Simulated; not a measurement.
C2H7AlS: geometry relaxation (part 2 of 2)

C2H7AlS; RKS PBE0-D4/def2-TZVP.

Geometry of the input (Å):
```
Al 0.0278  -0.0123  0.1006
C  -0.5224  0.2395  -1.7496
C  0.7991  -1.6160  0.8842
S  -1.2082  1.2182  1.6499
H  0.2531  -0.0980  -2.4444
H  -0.7376  1.2863  -1.9816
H  -1.4253  -0.3373  -1.9738
H  0.0900  -2.4491  0.8550
H  1.0860  -1.4691  1.9291
H  1.6926  -1.9363  0.3391
H  -1.8108  1.9804  0.7216
```

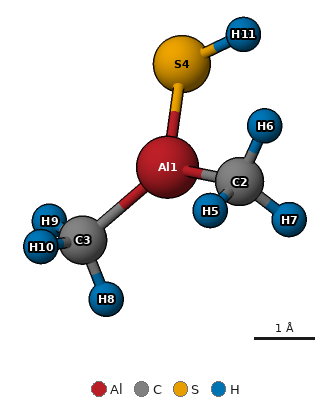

The geometry at step 15 of the log (ball-and-stick view, seen at a tilt; atoms are numbered from 1 in the order of the input).

### Trajectory as extended XYZ, continued
```
11
Properties=species:S:1:pos:R:3:forces:R:3 step=7 energy=-19614.22604
Al   -0.2391   -0.1084    0.1626    0.0031  -0.0046   0.0005
C    -0.5501    0.2123   -1.7360    0.0021  -0.0042  -0.0003
C     0.7767   -1.6092    0.8771   -0.0010  -0.0030  -0.0035
S    -1.1163    1.2563    1.6420   -0.0015   0.0027  -0.0022
H     0.2988   -0.1167   -2.3424   -0.0022   0.0006   0.0001
H    -0.7407    1.2646   -1.9609   -0.0002   0.0015   0.0019
H    -1.4234   -0.3541   -2.0783    0.0004  -0.0005   0.0014
H     0.1970   -2.5355    0.7964    0.0023   0.0021  -0.0019
H     1.0329   -1.4761    1.9308   -0.0024   0.0011   0.0002
H     1.7040   -1.7703    0.3190   -0.0015   0.0030   0.0017
H    -1.6955    2.0434    0.7200    0.0008   0.0014   0.0022
11
Properties=species:S:1:pos:R:3:forces:R:3 step=8 energy=-19614.22606
Al   -0.2419   -0.1149    0.1620   -0.0184   0.0389   0.0000
C    -0.5620    0.2050   -1.7354    0.0152   0.0037  -0.0001
C     0.7752   -1.6120    0.8785    0.0433  -0.0694   0.0196
S    -1.0949    1.2716    1.6379   -0.0014  -0.0036  -0.0166
H     0.2855   -0.1214   -2.3452   -0.0035  -0.0020  -0.0012
H    -0.7535    1.2578   -1.9568    0.0021   0.0016   0.0034
H    -1.4358   -0.3598   -2.0774   -0.0102  -0.0135  -0.0001
H     0.2301   -2.5549    0.7410    0.0401   0.0683   0.0073
H     0.9776   -1.5020    1.9485   -0.0078  -0.0148  -0.0665
H     1.7352   -1.7262    0.3602   -0.0706   0.0063   0.0446
H    -1.6712    2.0630    0.7168    0.0111  -0.0154   0.0096
11
Properties=species:S:1:pos:R:3:forces:R:3 step=9 energy=-19614.22636
Al   -0.2399   -0.1094    0.1621   -0.0052  -0.0010   0.0082
C    -0.5597    0.2054   -1.7361    0.0050   0.0032   0.0015
C     0.7752   -1.6092    0.8777    0.0162  -0.0281   0.0037
S    -1.0997    1.2665    1.6423   -0.0004   0.0039  -0.0211
H     0.2867   -0.1246   -2.3456   -0.0057   0.0002   0.0024
H    -0.7500    1.2578   -1.9608   -0.0011  -0.0014  -0.0026
H    -1.4349   -0.3605   -2.0740    0.0028   0.0003   0.0032
H     0.2243   -2.5477    0.7441    0.0178   0.0275  -0.0004
H     0.9828   -1.5001    1.9454   -0.0037  -0.0043  -0.0223
H     1.7308   -1.7297    0.3563   -0.0255   0.0005   0.0168
H    -1.6712    2.0577    0.7186   -0.0002  -0.0008   0.0106
11
Properties=species:S:1:pos:R:3:forces:R:3 step=10 energy=-19614.22655
Al   -0.2390   -0.1079    0.1641    0.0054  -0.0071  -0.0016
C    -0.5611    0.2042   -1.7337   -0.0006  -0.0006  -0.0033
C     0.7757   -1.6099    0.8773   -0.0002   0.0017   0.0020
S    -1.0951    1.2736    1.6396   -0.0023   0.0045   0.0036
H     0.2835   -0.1277   -2.3445   -0.0006  -0.0005  -0.0001
H    -0.7525    1.2557   -1.9614   -0.0002  -0.0004   0.0000
H    -1.4369   -0.3631   -2.0677    0.0003   0.0000   0.0001
H     0.2317   -2.5487    0.7265    0.0008   0.0016  -0.0022
H     0.9709   -1.5118    1.9477   -0.0022  -0.0010  -0.0006
H     1.7372   -1.7203    0.3663   -0.0008   0.0016   0.0001
H    -1.6699    2.0621    0.7160    0.0005   0.0003   0.0019
11
Properties=species:S:1:pos:R:3:forces:R:3 step=11 energy=-19614.22672
Al   -0.2373   -0.1050    0.1653    0.0089  -0.0159   0.0010
C    -0.5677    0.1987   -1.7321   -0.0055   0.0011  -0.0073
C     0.7750   -1.6095    0.8775    0.0129  -0.0250   0.0112
S    -1.0793    1.2864    1.6390   -0.0008   0.0026   0.0126
H     0.2728   -0.1371   -2.3461    0.0049  -0.0011  -0.0003
H    -0.7606    1.2487   -1.9650    0.0012   0.0015   0.0014
H    -1.4454   -0.3704   -2.0582   -0.0031  -0.0019  -0.0002
H     0.2554   -2.5540    0.6756    0.0244   0.0381   0.0103
H     0.9276   -1.5393    1.9582   -0.0065  -0.0067  -0.0454
H     1.7586   -1.6861    0.4006   -0.0342   0.0013   0.0208
H    -1.6547    2.0739    0.7154   -0.0024   0.0059  -0.0040
11
Properties=species:S:1:pos:R:3:forces:R:3 step=12 energy=-19614.22683
Al   -0.2392   -0.1056    0.1661    0.0213  -0.0072  -0.0029
C    -0.5704    0.1962   -1.7315   -0.0128  -0.0061  -0.0075
C     0.7753   -1.6092    0.8772   -0.0044  -0.0197   0.0094
S    -1.0750    1.2908    1.6385   -0.0007   0.0004   0.0201
H     0.2689   -0.1422   -2.3458    0.0044  -0.0009   0.0008
H    -0.7624    1.2459   -1.9666    0.0008   0.0002   0.0029
H    -1.4493   -0.3729   -2.0549    0.0011   0.0029  -0.0023
H     0.2667   -2.5550    0.6560    0.0211   0.0268   0.0096
H     0.9114   -1.5510    1.9604   -0.0046  -0.0033  -0.0342
H     1.7663   -1.6722    0.4145   -0.0230   0.0026   0.0126
H    -1.6479    2.0815    0.7163   -0.0031   0.0043  -0.0085
11
Properties=species:S:1:pos:R:3:forces:R:3 step=13 energy=-19614.22696
Al   -0.2350   -0.1029    0.1658   -0.0044  -0.0062  -0.0023
C    -0.5740    0.1932   -1.7317   -0.0054  -0.0065  -0.0041
C     0.7757   -1.6086    0.8769   -0.0059  -0.0128   0.0040
S    -1.0691    1.2950    1.6389    0.0054  -0.0005   0.0136
H     0.2622   -0.1498   -2.3478    0.0003   0.0010  -0.0006
H    -0.7641    1.2426   -1.9698    0.0006  -0.0007   0.0013
H    -1.4558   -0.3751   -2.0492    0.0066   0.0060   0.0017
H     0.2807   -2.5549    0.6307    0.0141   0.0188   0.0045
H     0.8882   -1.5656    1.9630   -0.0001   0.0007  -0.0176
H     1.7767   -1.6561    0.4352   -0.0105   0.0003   0.0077
H    -1.6411    2.0885    0.7183   -0.0007   0.0000  -0.0080
11
Properties=species:S:1:pos:R:3:forces:R:3 step=14 energy=-19614.22707
Al   -0.2373   -0.1040    0.1651   -0.0004   0.0101   0.0065
C    -0.5794    0.1896   -1.7326   -0.0049  -0.0065   0.0043
C     0.7749   -1.6076    0.8769    0.0013  -0.0277  -0.0012
S    -1.0563    1.3012    1.6411    0.0022  -0.0055  -0.0119
H     0.2548   -0.1580   -2.3492   -0.0030   0.0014   0.0019
H    -0.7655    1.2393   -1.9722    0.0002  -0.0003   0.0004
H    -1.4640   -0.3756   -2.0475    0.0053   0.0047  -0.0010
H     0.3003   -2.5569    0.6030    0.0175   0.0209   0.0062
H     0.8598   -1.5803    1.9661    0.0020   0.0018  -0.0182
H     1.7876   -1.6335    0.4600   -0.0204  -0.0002   0.0117
H    -1.6306    2.0921    0.7193    0.0002   0.0014   0.0014
11
Properties=species:S:1:pos:R:3:forces:R:3 step=15 energy=-19614.22714
Al   -0.2381   -0.1057    0.1654   -0.0051   0.0153  -0.0001
C    -0.5824    0.1881   -1.7319    0.0025  -0.0034   0.0064
C     0.7750   -1.6085    0.8769    0.0038  -0.0203   0.0013
S    -1.0536    1.3036    1.6394    0.0020  -0.0037  -0.0094
H     0.2506   -0.1610   -2.3490   -0.0019   0.0006  -0.0007
H    -0.7659    1.2385   -1.9708    0.0001   0.0006   0.0002
H    -1.4684   -0.3745   -2.0466   -0.0006   0.0001  -0.0016
H     0.3112   -2.5592    0.5915    0.0106   0.0134   0.0040
H     0.8483   -1.5874    1.9669    0.0028  -0.0001  -0.0120
H     1.7925   -1.6239    0.4713   -0.0162   0.0010   0.0091
H    -1.6247    2.0964    0.7171    0.0021  -0.0034   0.0027
11
Properties=species:S:1:pos:R:3:forces:R:3 step=16 energy=-19614.22720
Al   -0.2383   -0.1062    0.1650   -0.0054  -0.0006  -0.0007
C    -0.5864    0.1861   -1.7316    0.0075   0.0053   0.0043
C     0.7745   -1.6090    0.8772    0.0089  -0.0073   0.0023
S    -1.0476    1.3062    1.6385   -0.0009   0.0029  -0.0069
H     0.2436   -0.1670   -2.3504    0.0007  -0.0005  -0.0018
H    -0.7651    1.2374   -1.9703   -0.0003   0.0008  -0.0017
H    -1.4756   -0.3719   -2.0447   -0.0059  -0.0040   0.0002
H     0.3268   -2.5616    0.5746    0.0021   0.0066   0.0021
H     0.8307   -1.5973    1.9682    0.0005  -0.0023  -0.0074
H     1.7987   -1.6091    0.4890   -0.0078   0.0002   0.0047
H    -1.6169    2.0986    0.7147    0.0007  -0.0012   0.0049
11
Properties=species:S:1:pos:R:3:forces:R:3 step=17 energy=-19614.22716 accepted=F
Al   -0.2389   -0.1071    0.1648   -0.0017   0.0052  -0.0009
C    -0.5880    0.1850   -1.7317   -0.0233  -0.0189  -0.0199
C     0.7745   -1.6093    0.8775   -0.0093   0.0073  -0.0127
S    -1.0414    1.3099    1.6378   -0.0036   0.0000  -0.0057
H     0.2401   -0.1720   -2.3518   -0.0146   0.0040   0.0086
H    -0.7629    1.2370   -1.9710    0.0002  -0.0084   0.0005
H    -1.4813   -0.3704   -2.0435    0.0372   0.0225   0.0127
H     0.3366   -2.5622    0.5641   -0.0071  -0.0105  -0.0045
H     0.8200   -1.6043    1.9680   -0.0001  -0.0007   0.0260
H     1.8019   -1.6002    0.5004    0.0189   0.0012  -0.0075
H    -1.6162    2.1000    0.7155    0.0033  -0.0017   0.0034
11
Properties=species:S:1:pos:R:3:forces:R:3 step=18 energy=-19614.22722
Al   -0.2388   -0.1067    0.1651   -0.0009   0.0027  -0.0028
C    -0.5871    0.1855   -1.7315    0.0015   0.0003  -0.0001
C     0.7747   -1.6093    0.8773    0.0019  -0.0014   0.0019
S    -1.0455    1.3081    1.6376   -0.0014   0.0013   0.0001
H     0.2416   -0.1697   -2.3510   -0.0007  -0.0003  -0.0001
H    -0.7640    1.2369   -1.9708   -0.0002  -0.0007  -0.0001
H    -1.4779   -0.3711   -2.0433   -0.0005  -0.0002   0.0006
H     0.3315   -2.5620    0.5690   -0.0001   0.0012   0.0002
H     0.8258   -1.6014    1.9684   -0.0002  -0.0014  -0.0015
H     1.8006   -1.6048    0.4943   -0.0011   0.0007   0.0007
H    -1.6166    2.1007    0.7152    0.0017  -0.0022   0.0011
11
Properties=species:S:1:pos:R:3:forces:R:3 step=19 energy=-19614.22724
Al   -0.2386   -0.1066    0.1648   -0.0009  -0.0013  -0.0012
C    -0.5897    0.1837   -1.7314   -0.0041  -0.0029  -0.0067
C     0.7748   -1.6092    0.8774    0.0044  -0.0019  -0.0007
S    -1.0406    1.3109    1.6372   -0.0013   0.0010   0.0011
H     0.2357   -0.1766   -2.3525   -0.0040   0.0008   0.0028
H    -0.7621    1.2357   -1.9722   -0.0001  -0.0030   0.0001
H    -1.4843   -0.3691   -2.0403    0.0084   0.0053   0.0038
H     0.3442   -2.5625    0.5533    0.0016   0.0051   0.0015
H     0.8106   -1.6112    1.9691   -0.0007  -0.0016  -0.0025
H     1.8063   -1.5923    0.5095   -0.0045  -0.0008   0.0018
H    -1.6120    2.1035    0.7152    0.0011  -0.0009   0.0000
11
Properties=species:S:1:pos:R:3:forces:R:3 step=20 energy=-19614.22725
Al   -0.2389   -0.1067    0.1648    0.0021  -0.0025   0.0004
C    -0.5922    0.1820   -1.7312   -0.0049  -0.0030  -0.0075
C     0.7752   -1.6090    0.8774    0.0060  -0.0051  -0.0009
S    -1.0369    1.3132    1.6370   -0.0007   0.0001   0.0016
H     0.2298   -0.1838   -2.3536   -0.0037   0.0009   0.0035
H    -0.7597    1.2344   -1.9736   -0.0001  -0.0030   0.0004
H    -1.4905   -0.3666   -2.0369    0.0080   0.0053   0.0033
H     0.3564   -2.5625    0.5383    0.0047   0.0099   0.0040
H     0.7966   -1.6207    1.9696   -0.0005  -0.0016  -0.0078
H     1.8117   -1.5805    0.5237   -0.0108  -0.0016   0.0039
H    -1.6070    2.1064    0.7146   -0.0002   0.0005  -0.0009
11
Properties=species:S:1:pos:R:3:forces:R:3 step=21 energy=-19614.22726
Al   -0.2376   -0.1058    0.1648   -0.0023  -0.0042   0.0012
C    -0.5930    0.1815   -1.7310   -0.0030  -0.0026  -0.0062
C     0.7757   -1.6088    0.8773    0.0026  -0.0003  -0.0014
S    -1.0361    1.3142    1.6367    0.0010  -0.0005   0.0023
H     0.2267   -0.1879   -2.3542   -0.0027   0.0010   0.0023
H    -0.7578    1.2339   -1.9749    0.0001  -0.0020   0.0003
H    -1.4934   -0.3649   -2.0340    0.0066   0.0044   0.0030
H     0.3611   -2.5615    0.5317    0.0024   0.0055   0.0017
H     0.7909   -1.6252    1.9694   -0.0001  -0.0004  -0.0035
H     1.8140   -1.5764    0.5299   -0.0043  -0.0017   0.0020
H    -1.6062    2.1072    0.7143   -0.0004   0.0009  -0.0019
11
Properties=species:S:1:pos:R:3:forces:R:3 step=22 energy=-19614.22727
Al   -0.2383   -0.1061    0.1650    0.0028  -0.0008   0.0022
C    -0.5937    0.1810   -1.7309   -0.0007  -0.0009  -0.0006
C     0.7762   -1.6084    0.8771   -0.0030   0.0017  -0.0007
S    -1.0356    1.3147    1.6369    0.0006  -0.0016   0.0002
H     0.2241   -0.1919   -2.3543    0.0003   0.0000   0.0007
H    -0.7553    1.2336   -1.9757    0.0002   0.0003   0.0005
H    -1.4960   -0.3625   -2.0323   -0.0008   0.0004  -0.0007
H     0.3654   -2.5608    0.5268    0.0005  -0.0013  -0.0003
H     0.7868   -1.6285    1.9692    0.0002   0.0006   0.0001
H     1.8157   -1.5724    0.5344    0.0011  -0.0002  -0.0003
H    -1.6049    2.1074    0.7138   -0.0012   0.0017  -0.0011
```

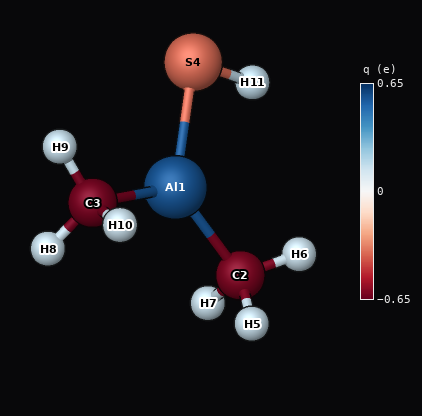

Mulliken charges, as the colour of each atom (ball-and-stick view, seen at a tilt; atoms are numbered from 1 in the order of the input). By element: Al +0.56, C −0.62 to −0.61, S −0.36 and H +0.14 to +0.16 e.

### Key numbers

| quantity | value |
| --- | --- |
| outcome | converged |
| total energy | −19614.2273 eV |
| mean-field energy | −19614.0534 eV |
| dispersion energy | −0.1739 eV |
| SCF solution under orbital rotations | stable |
| largest force (length of the vector) at the end | 0.004 eV/Å |
| dipole moment | 1.69 D |
| wall time | 36 s (CPU time 4.1 min) |
| peak memory | 0.61 GiB |

Hardware used: 8 threads of Arm Neoverse V1. The host was shared with other jobs. The program was a development build.
